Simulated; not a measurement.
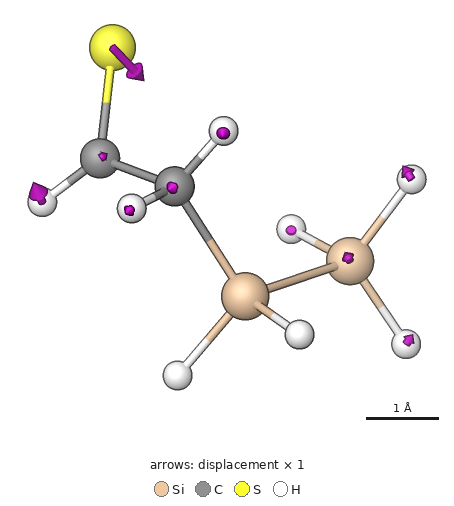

This is a relaxation of C₂H₈SSi₂ (coarse preliminary run). The starting structure is drawn; purple arrows show the displacements, at their true length. The two geometries are superimposed by the best rigid fit.

Style: ball-and-stick. Shown from a free direction.

The start comes from a force field.

Level of theory: RKS PBE-D4/def2-SVP.

Input
```yaml
crystal:
  periodic: [false, false, false]
  atoms:
    - {symbol: Si, position_ang: [-1.101200, -1.077100, 1.412800]}
    - {symbol: Si, position_ang: [0.898200, -0.468300, 0.513600]}
    - {symbol: C, position_ang: [0.652700, 0.248900, -1.207500]}
    - {symbol: C, position_ang: [0.080500, 1.605900, -1.226300]}
    - {symbol: S, position_ang: [-1.483900, 1.813500, -1.964300]}
    - {symbol: H, position_ang: [-1.986100, 0.201700, 1.562100]}
    - {symbol: H, position_ang: [-1.821800, -1.988700, 0.508600]}
    - {symbol: H, position_ang: [-0.938900, -1.648400, 2.729000]}
    - {symbol: H, position_ang: [1.783100, -1.648000, 0.477900]}
    - {symbol: H, position_ang: [1.590800, 0.539800, 1.396400]}
    - {symbol: H, position_ang: [0.148500, -0.470800, -1.810400]}
    - {symbol: H, position_ang: [1.698400, 0.400500, -1.617400]}
    - {symbol: H, position_ang: [0.500300, 2.456300, -0.759700]}
basis:
  gaussian: {orbitals: def2-SVP}
hamiltonian: {xc: pbe, dispersion: d4}
relax: {f_tol: 0.03, max_steps: 200}
```

Command:
```bash
dft run in.yaml --threads 4 --pin off --events-out ev --progress --plain --max-ram 10444MiB
```

Q: Atoms of which element are displaced furthest, and by how much?

A: Sulfur: up to 0.76 Å, against 0.42 Å for hydrogen.

Q: What happened in the run?

A: The atom that moves furthest after the best rigid fit is S5 (0.76 Å). By element the largest moves are S 0.76 Å, H 0.42 Å, Si 0.18 Å, C 0.17 Å. Some distances before and after: C4–S5 1.742 → 1.639 Å, Si1–Si2 2.275 → 2.355 Å, Si1–H8 1.444 → 1.509 Å, Si1–H6 1.562 → 1.502 Å. Among the angles between lasting bonds that change: C3–C4–H13 125.5° → 115.1°, C4–C3–H12 103.3° → 112.8°, C3–C4–S5 117.6° → 125.5°. Among other motions, groups turn about C3–C4 by about 30°. After 10 accepted moves (12 points after the start) the energy has fallen by 58.2 kJ/mol. The largest force component goes from 4.8 to 0.012 eV/Å. The line search rejected the trial steps at points 9, 11 of the run, counted from 0. The run took 25 s on 4 threads of Arm Neoverse V1, with other jobs on the host.
